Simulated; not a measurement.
## BeSe (model cell, started as CsCl type): a soft mode frozen in

Wanted: the energy along a soft mode of BeSe (model cell, started as CsCl type) and the structure at the end.

Program: an electronic-structure code. Level of theory: DFT PBEsol, scalar-relativistic, plane waves, PAW; PAW set soft_1. Results are calculated unless marked as measured.

The structure was built from a prototype and need not be the compound's stable phase.

**1. Starting point**

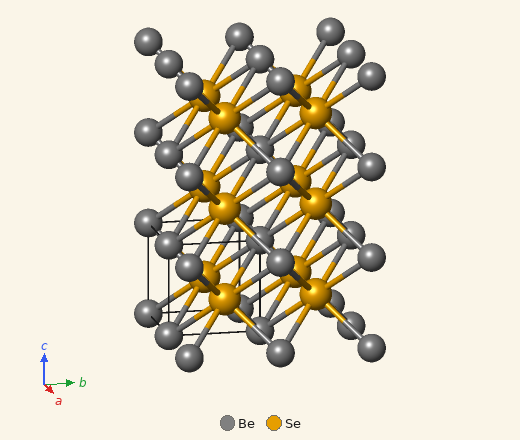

The starting structure, seen slightly off an axis (beryllium grey, selenium orange). 2×2×3 cells are drawn. Some periodic images of atoms are drawn too.

**2. Response at finite wavevector**

The cell comes from relaxations at this level that are not shown. Stability and thermal properties need the whole zone. Linear response on a 4×4×4 q mesh gives force constants as far as a supercell of that size would.

input.yaml reads:

```yaml
crystal:
  lattice:
    - [3.0656535084, 0.0, 0.0]
    - [0.0, 3.0656535084, 0.0]
    - [0.0, 0.0, 3.0656535084]
  atoms:
    - { symbol: Be, position: [0.0, 0.0, 0.0] }
    - { symbol: Se, position: [0.5, 0.5, 0.5] }
kpoints:
  mp_grid: { grid: [16, 16, 16] }
hamiltonian:
  xc: pbesol
  pseudopotentials: { kind: paw, paw: { folder: soft_1 }, xc_functional: pbe }
scf:
  occupations: { method: methfessel_paxton, width: 0.2 }
output:
  eigenvalues: true
phonons:
  method: dfpt
  qmesh: [4, 4, 4]
  temperatures: { t_max: 1000, t_step: 50 }
  qpath:
    path:
      - [[0.0, 0.0, 0.0], [0.0, 0.5, 0.0], [0.5, 0.5, 0.0], [0.0, 0.0, 0.0], [0.5, 0.5, 0.5], [0.0, 0.5, 0.0]]
      - [[0.5, 0.5, 0.5], [0.5, 0.5, 0.0]]
    npoints: 10
```

On the command line:

```sh
$ dft run input.yaml --threads 4 --pin off --max-ram 10240MiB --backend cpu --events-out ev --progress --plain --runs-dir out
```

Numbers of over 12 decimals in the logs are rounded to 6 here.

The program printed:

```text
Engine: dft, x86_64-unknown-linux-gnu
Pseudopotentials: kind: paw
Pseudopotential: Be, paw, valence charge 2, recommended cutoff 420 eV (normal), soft_1/Be.paw
Pseudopotential: Se, paw, valence charge 16, recommended cutoff 420 eV (normal), soft_1/Se.paw
Functional definition: PBEsol
  exchange = pbesol_x
  correlation = pbesol_c
Crystal: 2 atoms, lattice volume = 28.812 Å³
Basis set: ecut = 420 eV, 587 PW (Γ), exchange–correlation on 48×48×48 points (8 copies of the dense FFT grid, shifted against one another)
Bands: 13, of which v1, the nominal top of the filled ones, is band 9 counted from 1 (8 counted from 0)
Symmetry: 48 space group operations
k-points: 165 of 4096
Non-local potential: Be, projectors of the file, l = 0: 2, l = 1: 2, l = 2: 1
Non-local potential: Se, projectors of the file, l = 0: 2, l = 1: 2, l = 2: 3, l = 3: 1
PAW form: soft (Blöchl's): semilocal exchange-correlation on the pseudo side does not see the compensation charge
PAW frozen core: Be, regenerated for the run's functional, and the local potential with it (the file was generated under x = pbe(κ = 0.804, μ = 0.219515), c = pbe(β = 0.066725))
PAW frozen core: Se, regenerated for the run's functional, and the local potential with it (the file was generated under x = pbe(κ = 0.804, μ = 0.219515), c = pbe(β = 0.066725))
PAW one-centre angular grid: Be, 110 points (default); XC on 64 Gauss nodes
PAW one-centre angular grid: Se, 590 points (default); XC on 64 Gauss nodes
Initial density: superposition of atomic densities (chi_scale 0.1, normalization cell, long waves kept (reshape's long-wave potential 0.00 eV rms))
Initial wavefunctions: pseudopotential atomic-orbital guess
Functional: x = pbesol(κ = 0.804, μ = 0.123457), c = pbesol(β = 0.046)
SCF iter   1: F=—  HF=-5513.646141 eV  |F-HF|=—  |Δ(HF+E_count)|=         —  Δρ=1.96e-2  dr2=2.81e-2  ethr=3.10e-3  ⟨swp⟩=5.9  Hψ=11744  notcnv=0
preconditioner: auto → none  [metal: Δε(μ)=0.003 eV  Ē_g=11.005 eV  σ=0.200 eV  W_gap=0.01  n_scr=6 (ndim 8)  ℏωp=19.6 eV  f_vac=0.000  D(μ)=1.11/eV (n_scr^D=6)  sad-step TF]
SCF iter   2: F=—  HF=-5513.645540 eV  |F-HF|=—  |Δ(HF+E_count)|=   6.01e-4  S|Δr|=    0.00e0  Δρ=1.12e-2  dr2=1.09e-2  ethr=1.56e-4  ⟨swp⟩=1.0  Hψ=3465  notcnv=0
SCF iter   3: F=—  HF=-5513.645559 eV  |F-HF|=—  |Δ(HF+E_count)|=   1.89e-5  S|Δr|=    0.00e0  Δρ=1.20e-3  dr2=6.90e-4  ethr=6.05e-5  ⟨swp⟩=2.0  Hψ=2866  notcnv=0
SCF iter   4: F=—  HF=-5513.645171 eV  |F-HF|=—  |Δ(HF+E_count)|=   3.88e-4  S|Δr|=    0.00e0  Δρ=4.70e-4  dr2=6.81e-5  ethr=3.84e-6  ⟨swp⟩=2.0  Hψ=3556  notcnv=0
SCF iter   5: F=—  HF=-5513.645157 eV  |F-HF|=—  |Δ(HF+E_count)|=   1.38e-5  S|Δr|=    0.00e0  Δρ=1.28e-4  dr2=6.81e-6  ethr=3.78e-7  ⟨swp⟩=2.0  Hψ=2578  notcnv=0
SCF iter   6: F=—  HF=-5513.645156 eV  |F-HF|=—  |Δ(HF+E_count)|=   1.30e-6  S|Δr|=    0.00e0  Δρ=4.84e-5  dr2=9.60e-7  ethr=3.79e-8  ⟨swp⟩=1.1  Hψ=2169  notcnv=0
SCF iter   7: F=—  HF=-5513.645155 eV  |F-HF|=—  |Δ(HF+E_count)|=   4.63e-7  S|Δr|=    0.00e0  Δρ=1.26e-6  dr2=3.40e-10  ethr=5.33e-9  ⟨swp⟩=2.0  Hψ=2607  notcnv=0
SCF iter   8: F=—  HF=-5513.645155 eV  |F-HF|=—  |Δ(HF+E_count)|=  1.09e-10  S|Δr|=    0.00e0  Δρ=5.80e-7  dr2=3.37e-11  ethr=1.89e-12  ⟨swp⟩=2.0  Hψ=3686  notcnv=0
SCF iter   9: F=-5513.645155 eV  HF=-5513.645155 eV  |F-HF|=3.64e-12  |Δ(HF+E_count)|=  2.00e-11  S|Δr|=    0.00e0  Δρ=4.33e-8  dr2=7.81e-13  ethr=1.00e-12  ⟨swp⟩=4.8  Hψ=7920  notcnv=0
SCF 1 converged in 9 iterations: F = -5513.645155 eV  dr2 = 7.81e-13
  greatest PAW one-centre occupation: 1.000 electrons in one spin orbital (limit 2), on the Se atom at site 1 (counted from 0), in its partial waves of l = 2
Initial density: read from a saved state, or passed on in memory by an earlier SCF of this step, an earlier step, the calling program or the single point that the run made first
iter 1 solved again at ethr=8.94e-7 eV; its pass at ethr=3.10e-3 eV (dr2=1.61e-4 eV) is discarded
SCF iter   1: F=—  HF=-5513.645155 eV  |F-HF|=—  |Δ(HF+E_count)|=         —  Δρ=1.02e-6  dr2=1.12e-10  ethr=8.94e-7  ⟨swp⟩=2.0  Hψ=16557  notcnv=0
eigensolver tolerance schedule: the retry pair's looser diagonalisation over-reported the residual by 1435348.90 of it (diagonalisation noise at an unbounded share of the residual, at the tolerance the schedule requests for it); recorded, not acted on — ethr = c·dr2/N_el stays at c = 1.0e-1
preconditioner: auto → none  [metal: Δε(μ)=0.013 eV  Ē_g=11.008 eV  σ=0.200 eV  W_gap=0.05  n_scr=6 (ndim 8)  ℏωp=19.6 eV  f_vac=0.000  D(μ)=1.12/eV (n_scr^D=6)]
SCF iter   2: F=—  HF=-5513.645155 eV  |F-HF|=—  |Δ(HF+E_count)|=   3.22e-8  S|Δr|=    0.00e0  Δρ=6.15e-7  dr2=6.15e-11  ethr=1.00e-12  ⟨swp⟩=3.1  Hψ=5026  notcnv=0
SCF iter   3: F=—  HF=-5513.645155 eV  |F-HF|=—  |Δ(HF+E_count)|=  6.00e-11  S|Δr|=    0.00e0  Δρ=3.89e-7  dr2=2.08e-11  ethr=1.00e-12  ⟨swp⟩=2.0  Hψ=3184  notcnv=0
SCF iter   4: F=-5513.645155 eV  HF=-5513.645155 eV  |F-HF|=2.73e-12  |Δ(HF+E_count)|=  1.73e-11  S|Δr|=    0.00e0  Δρ=2.23e-7  dr2=5.49e-12  ethr=1.00e-12  ⟨swp⟩=3.0  Hψ=5067  notcnv=0
SCF 2 converged in 4 iterations: F = -5513.645155 eV  dr2 = 5.49e-12
phonons: the bands overlap, so this run is a metal and interpolates without the dipole-dipole term. If the crystal is really an insulator or semiconductor, its LO-TO splitting is missing
NSCF: frozen V_eff on 165 k-points
NSCF: frozen V_eff on 405 k-points
DFPT response loops at q = (0, 0, 0) (fractional): preconditioner auto → Kerker (q_TF=auto, 2.523 Å⁻¹) (partly filled bands, converged f_vac=0.000); β = 1.00, the filter's whole step (`scf.mixing.beta` (0.50) is not read by the response loops under this deck's `scf.mixing.preconditioner`; to damp them name `kerker` or `kerker_dos`, under which they read `scf.mixing.beta`, and type it under 1.00, their step now; both keys bind the ground state too); Broyden in place of MSR1
NSCF: frozen V_eff on 2592 k-points
DFPT response loops at q = (0, 0, 0.25) (fractional): mixed as the last ones told, above
NSCF: frozen V_eff on 1458 k-points
DFPT response loops at q = (0, 0, -0.5) (fractional): mixed as the last ones told, above
NSCF: frozen V_eff on 4608 k-points
DFPT response loops at q = (0, 0.25, 0.25) (fractional): mixed as the last ones told, above
NSCF: frozen V_eff on 2592 k-points
DFPT response loops at q = (0, 0.25, -0.5) (fractional): mixed as the last ones told, above
NSCF: frozen V_eff on 1458 k-points
DFPT response loops at q = (0, -0.5, -0.5) (fractional): mixed as the last ones told, above
NSCF: frozen V_eff on 4352 k-points
DFPT response loops at q = (0.25, 0.25, 0.25) (fractional): mixed as the last ones told, above
NSCF: frozen V_eff on 4608 k-points
DFPT response loops at q = (0.25, 0.25, -0.5) (fractional): mixed as the last ones told, above
NSCF: frozen V_eff on 2592 k-points
DFPT response loops at q = (0.25, -0.5, -0.5) (fractional): mixed as the last ones told, above
NSCF: frozen V_eff on 810 k-points
DFPT response loops at q = (-0.5, -0.5, -0.5) (fractional): mixed as the last ones told, above
SCF converged after 9 iterations
Stability not checked: this state was not tested for a lower state beside it, because cold or Methfessel-Paxton smearing, or corrected tetrahedra, fill the levels in a way that the test cannot read (fill_not_monotonic; see scf.lower_state_search)
Free energy (F): -5513.645155 eV
Harris-Foulkes:  -5513.645155 eV  (|F-HF|=3.64e-12)
Internal energy: -5513.643316 eV  (E = F + TS)
E sigma→0 (E₀):  -5513.644696 eV
Entropy (-TS):   -0.001839 eV (-0.920 meV/atom)
Fermi energy:    10.422492 eV
--- Per-component energies (eV) ---
  E_band       = -346.714148
  E_kinetic    = 129.103071
  E_local      = -2564.243337  (includes V_loc(G=0)·N_el)
  E_nonlocal   = -348.519756
  E_hartree    = 1369.216408
  E_xc         = -104.271403
  E_vxc        = -110.466727  (∫ρ·V_xc dr)
  E_paw        = -2142.894627  (= ΣΔE_a)
  E_vpaw       = -191.019772  (= ΣTr[D̂ρ^β])
  E_aug_tail   = -0.000390  (compensation charges beyond the density's cutoff)
  E_ewald      = -1853.051266
  E_core_change = 1.017983  (= ΣΔE_core)
  E_smearing   = -0.001839  (= −TS)
  E_closure    = -0.000000  (closes the sum)
  Σ components = -5513.645155   (vs F -5513.645155, Δ=0.00e0)
--- Band table (eV; the first three rows and the last of 165) ---
  k-point 0: bands = [... 5 lower, -5.6862, 8.9194, 8.9194, 8.9194, 11.2861, 15.3972, 15.3972, 19.9204]
  k-point 1: bands = [... 5 lower, -5.6411, 8.3305, 8.9686, 8.9686, 11.5854, 15.4553, 15.8291, 19.7419]
  k-point 2: bands = [... 5 lower, -5.5081, 7.1597, 9.1146, 9.1146, 12.0095, 15.6290, 16.9805, 19.2396]
  k-point 164: bands = [... 5 lower, -0.9190, 6.1128, 6.1128, 6.1128, 9.8553, 9.8553, 9.8553, 13.1082]
--- Phonons (Γ-DFPT): 2 representative perturbations + reference (Σ response iterations 6) ---
  ASR residual: 8.776e-6 → 0.000e0 eV/Å²; symmetrization residual: 4.761e-8 eV/Å²
  ASR residual per site (eV/Å²): 8.78e-6 6.14e-6
  Γ frequencies (cm⁻¹): -231.55 -231.55 -231.55 0.00 0.00 0.00
--- Phonons (arbitrary-q DFPT): 10 irreducible q on the 4×4×4 mesh ---
  q = [0.0000, 0.0000, 0.0000] (star 1, of the zone-centre solve; hermiticity 5.97e-8, symmetrization 2.55e-11): -231.55 -231.55 -231.55 -0.00 -0.00 0.00
  q = [0.0000, 0.0000, 0.2500] (star 6, 4 solved perturbations in 4032 linear systems a pass and spin channel, the states on 1296 of 4096 k-point pairs; hermiticity 8.36e-8, symmetrization 3.61e-12): -195.35 -195.35 -193.89 -37.83 -37.83 114.45
  q = [0.0000, 0.0000, -0.5000] (star 3, 4 solved perturbations in 2268 linear systems a pass and spin channel, the states on 729 of 4096 k-point pairs; hermiticity 1.19e-13, symmetrization 3.86e-13): -176.15 -176.15 -44.28 -44.28 129.69 168.20
  q = [0.0000, 0.2500, 0.2500] (star 12, 4 solved perturbations in 7056 linear systems a pass and spin channel, the states on 2304 of 4096 k-point pairs; hermiticity 6.82e-8, symmetrization 7.85e-13): -237.95 -237.22 -112.38 -84.37 97.27 116.62
  q = [0.0000, 0.2500, -0.5000] (star 12, 6 solved perturbations on 1296 of 4096 k-point pairs; hermiticity 6.50e-8, symmetrization 1.59e-14): -217.40 -208.12 -192.92 -169.27 43.65 149.98
  q = [0.0000, -0.5000, -0.5000] (star 3, 4 solved perturbations in 2268 linear systems a pass and spin channel, the states on 729 of 4096 k-point pairs; hermiticity 3.18e-8, symmetrization 1.08e-13): -294.66 -283.48 -246.45 -246.45 140.07 140.07
  q = [0.2500, 0.2500, 0.2500] (star 8, 2 solved perturbations on 2176 of 4096 k-point pairs; hermiticity 3.41e-7, symmetrization 7.62e-12): -165.49 -165.49 -116.41 -80.70 93.83 93.83
  q = [0.2500, 0.2500, -0.5000] (star 12, 4 solved perturbations in 7056 linear systems a pass and spin channel, the states on 2304 of 4096 k-point pairs; hermiticity 7.94e-8, symmetrization 1.44e-12): -251.31 -233.71 -111.64 101.17 102.62 137.35
  q = [0.2500, -0.5000, -0.5000] (star 6, 4 solved perturbations in 4032 linear systems a pass and spin channel, the states on 1296 of 4096 k-point pairs; hermiticity 3.21e-8, symmetrization 4.06e-13): -150.52 -148.23 -148.23 -136.94 138.26 138.26
  q = [-0.5000, -0.5000, -0.5000] (star 1, 2 solved perturbations on 405 of 4096 k-point pairs; hermiticity 3.62e-12, symmetrization 2.00e-11): 40.45 40.45 40.45 154.69 154.69 154.69
  sum rule: each row above includes the acoustic sum rule's correction from the zone centre's row sums; it moved no ω² by more than (0.51 cm⁻¹)²
  mesh force constants: q→R imaginary residual 2.07e-18; ASR residual 8.776e-6 → 0.000e0 eV/Å²; symmetrization residual 7.105e-15 eV/Å²
  interpolated dispersion: 62 rows × 6 modes
  density of states and harmonic sums: on the 20×20×20 q-mesh, interpolated from the force constants of a 4×4×4 supercell (no non-analytic term)
  largest difference from the sums on the solved wave vectors: F 5.31e-2 eV, S 6.55e-5 and C_V 1.65e-5 eV/K
  zero-point energy: 0.014365 eV/cell   skipped modes (ω ≤ 0): 1050, of them read as no rigid motion or as one in doubt: 1047 (3.731e0 modes/cell left out, lowest -294.66 cm⁻¹)   left out of the sums: 6.22e-1 of the cell's modes: C_V's classical limit lies that fraction below 3 k_B per atom; for a crystal, a wire or a layer, F and S can be off by more, and a phonons.interpolated_qmesh denser along its periods is the remedy for the sampling
```

The job ended after 4 min (4 threads of Intel Xeon Platinum 8488C (Sapphire Rapids), shared host; peak memory 2.3 GiB; 15 min of CPU time).

Numbers from this step:

| Quantity | Value |
| --- | --- |
| volume per atom | 14.41 Å³ |
| gap on the k-mesh | 0 eV |
| sum-rule residual before enforcement | 8.78e-6 eV/Å² |
| lowest frequency on the path | -294.7 cm⁻¹ |
| point group | m-3m |
| highest frequency on the path or at a solved wavevector | 168.6 cm⁻¹ |
| highest optical mode at the zone centre (no LO-TO term) | -231.6 cm⁻¹ |
| lowest optical zone-centre mode | -231.6 cm⁻¹ |
| lowest mode on the q mesh (acoustic modes at Γ apart) | -294.7 cm⁻¹ |

Frequencies (cm⁻¹) solved at each irreducible wavevector; negative means imaginary. Frequencies by wavevector, by row:

```
q in reciprocal lattice units  star  mode 1  mode 2  mode 3  mode 4  mode 5  mode 6
                        0 0 0     1  -231.6  -231.6  -231.6       0       0       0
                     0 0 0.25     6  -195.3  -195.3  -193.9   -37.8   -37.8   114.5
                     0 0 -0.5     3  -176.2  -176.2   -44.3   -44.3   129.7   168.2
                  0 0.25 0.25    12  -237.9  -237.2  -112.4   -84.4    97.3   116.6
                  0 0.25 -0.5    12  -217.4  -208.1  -192.9  -169.3    43.6     150
                  0 -0.5 -0.5     3  -294.7  -283.5  -246.4  -246.4   140.1   140.1
               0.25 0.25 0.25     8  -165.5  -165.5  -116.4   -80.7    93.8    93.8
               0.25 0.25 -0.5    12  -251.3  -233.7  -111.6   101.2   102.6   137.3
               0.25 -0.5 -0.5     6  -150.5  -148.2  -148.2  -136.9   138.3   138.3
               -0.5 -0.5 -0.5     1    40.5    40.5    40.5   154.7   154.7   154.7
```

Interpolated from a 4×4×4 q mesh. The phonon branches at the labelled points (cm⁻¹):

| point | branch 1 | branch 2 | branch 3 | branch 4 | branch 5 | branch 6 |
| --- | --- | --- | --- | --- | --- | --- |
| Γ | -232 | -232 | -232 | 0 | 0 | 0 |
| X | -176 | -176 | -44 | -44 | 130 | 168 |
| M | -295 | -284 | -246 | -246 | 140 | 140 |
| Γ | -232 | -232 | -232 | 0 | 0 | 0 |
| R | 40 | 40 | 40 | 155 | 155 | 155 |
| X | -176 | -176 | -44 | -44 | 130 | 168 |
| jump to R | 40 | 40 | 40 | 155 | 155 | 155 |
| M | -295 | -284 | -246 | -246 | 140 | 140 |

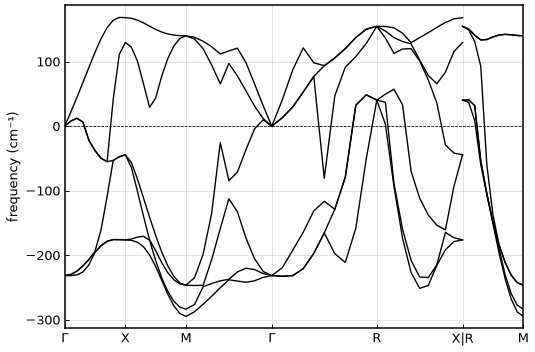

Phonon branches along the path.

Symmetry leaves 10 wavevectors to solve. The lowest mode among them, the acoustic zeros apart, lies at q = (0, -0.5, -0.5) and is imaginary, 294.7i cm⁻¹, so the energy falls along it.

**3. The mode frozen in, largest atomic shift 0 Å**

The mode followed lies at q = (0, -0.5, -0.5) with frequency 294.7i cm⁻¹, the softest among the wavevectors solved. At small amplitude the distorted cell has space group no. 129 by a symmetry search on the positions. The undistorted cell that holds it gives the zero of energy on the same k mesh.

System of this step: BeSe (model cell, started as CsCl type). It takes space group Pm-3m (No. 221, cubic). The conventional cell has a = 3.066 Å, b = 3.066 Å, c = 3.066 Å, α = 90.00°, β = 90.00°, γ = 90.00°. Nearest to Be lie 8 Se at 2.65 Å. Nearest to Se lie 8 Be at 2.65 Å. Farther neighbours and most contacts between anions are not listed.

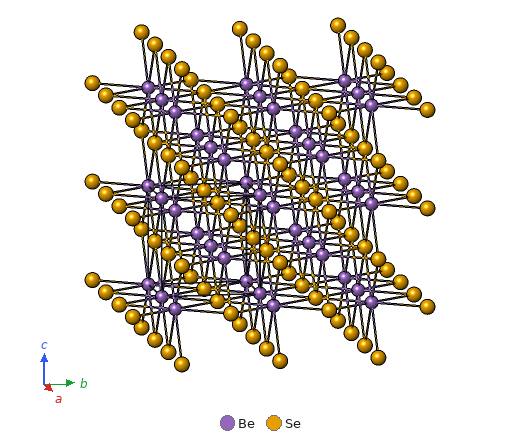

The cell of this step (beryllium purple, selenium orange). 2×2×2 cells are drawn. Some periodic images of atoms are drawn too.

input.yaml, the sections that differ from step 2:

```yaml
crystal:
  lattice:
    - [-3.0656535084, 0.0, 0.0]
    - [0.0, -3.0656535084, -3.0656535084]
    - [0.0, -3.0656535084, 3.0656535084]
  atoms:
    - { symbol: Be, position: [0.0, 0.5, 0.5] }
    - { symbol: Be, position: [0.0, 0.0, 0.0] }
    - { symbol: Se, position: [0.5, 0.0, 0.5] }
    - { symbol: Se, position: [0.5, 0.5, 0.0] }
kpoints:
  mp_grid: { grid: [14, 10, 10] }
output:
  forces: true
  stress: true
  eigenvalues: true
# hamiltonian, scf: as in step 2
# phonons: removed
```

The program printed:

```text
[...]
Crystal: 4 atoms, lattice volume = 57.623 Å³
Basis set: ecut = 420 eV, 1139 PW (Γ), exchange–correlation on 48×60×60 points (8 copies of the dense FFT grid, shifted against one another)
Bands: 22, of which v1, the nominal top of the filled ones, is band 18 counted from 1 (17 counted from 0)
Symmetry: 32 space group operations
[...]
k-points: 168 of 1400
[...]
--- Band table (eV; the first three rows and the last of 168) ---
  k-point 0: bands = [... 14 lower, 8.4444, 8.9249, 8.9249, 8.9274, 11.2854, 11.9985, 15.3985, 15.4012]
  k-point 1: bands = [... 14 lower, 8.4826, 8.6394, 8.7214, 8.9905, 11.7093, 11.9270, 15.6012, 15.8226]
  k-point 2: bands = [... 14 lower, 7.6323, 7.9523, 9.1774, 9.5000, 11.7055, 12.4794, 16.2097, 16.6882]
  k-point 167: bands = [... 14 lower, 3.7639, 3.7639, 8.4465, 8.4465, 11.9938, 11.9938, 17.3218, 17.3218]
[key lines of the parts left out:]
SCF converged after 7 iterations
Free energy (F): -11027.298622 eV
Fermi energy:    10.437296 eV
P = ⅓ Tr σ = 0.1474 GPa (1.474 kbar)
```

Run time: 1.8 s. Hardware: 4 threads; peak memory 0.51 GiB; 6.5 s of CPU time.

Numbers from this step:

```yaml
pressure: 0.1474 GPa
energy_from_the_undistorted_cell: 0 meV/atom
```

The run ends at a pressure of 0.15 GPa.

**4. The mode frozen in, largest atomic shift 0.6 Å**

The atoms are moved along the unstable eigenvector, the largest shift by 0.6 Å, with the cell fixed.

input.yaml, as its differences from that of step 3:

```diff
@@ -8,4 +8,4 @@
     - { symbol: Be, position: [0.0, 0.0, 0.0] }
-    - { symbol: Se, position: [0.5, 0.0, 0.5] }
-    - { symbol: Se, position: [0.5, 0.5, 0.0] }
+    - { symbol: Se, position: [0.6957168344, 0.0, 0.5] }
+    - { symbol: Se, position: [0.3042831656, 0.5, 0.0] }
 kpoints:
```

The program printed:

```text
[...]
Crystal: 4 atoms, lattice volume = 57.623 Å³
Basis set: ecut = 420 eV, 1139 PW (Γ), exchange–correlation on 48×60×60 points (8 copies of the dense FFT grid, shifted against one another)
Bands: 22, of which v1, the nominal top of the filled ones, is band 18 counted from 1 (17 counted from 0)
Symmetry: 16 space group operations
[...]
k-points: 168 of 1400
[...]
--- Band table (eV; the first three rows and the last of 168) ---
  k-point 0: bands = [... 14 lower, 8.2048, 8.2048, 8.3952, 9.6937, 11.2113, 12.0653, 13.9171, 15.4282]
  k-point 1: bands = [... 14 lower, 7.8645, 7.9775, 8.6456, 9.7341, 11.2007, 12.5093, 13.9164, 15.7461]
  k-point 2: bands = [... 14 lower, 7.1317, 7.4050, 9.3454, 9.8477, 11.1488, 13.5442, 13.9711, 16.0479]
  k-point 167: bands = [... 14 lower, 4.7004, 4.7004, 5.6661, 5.6661, 15.6594, 15.6594, 16.1737, 16.1737]
[key lines of the parts left out:]
SCF converged after 7 iterations
Free energy (F): -11029.367212 eV
Fermi energy:    10.382549 eV
P = ⅓ Tr σ = 2.5915 GPa (25.915 kbar)
```

Elapsed: 2 s, on 4 threads; peak memory 0.51 GiB; 7.2 s of CPU time.

This step gave:

- pressure: 2.591 GPa
- energy from the undistorted cell: -517.1 meV/atom

The energy, extrapolated to zero smearing, is -517.09 meV/atom against the undistorted cell.

The run ends at a pressure of 2.59 GPa, with forces up to 0.67 eV/Å.

(Continued in part 2 of 3.)

[Logs are printed without paths, hosts, clocks, repeated set-up lines and the standing remarks that a program may print on its own settings, such as how far it seeks lower states.]

[Hosts, paths, dates, database ids (printed as entryN), source tags and the programs' standing remarks are cut or masked in the printed files.]
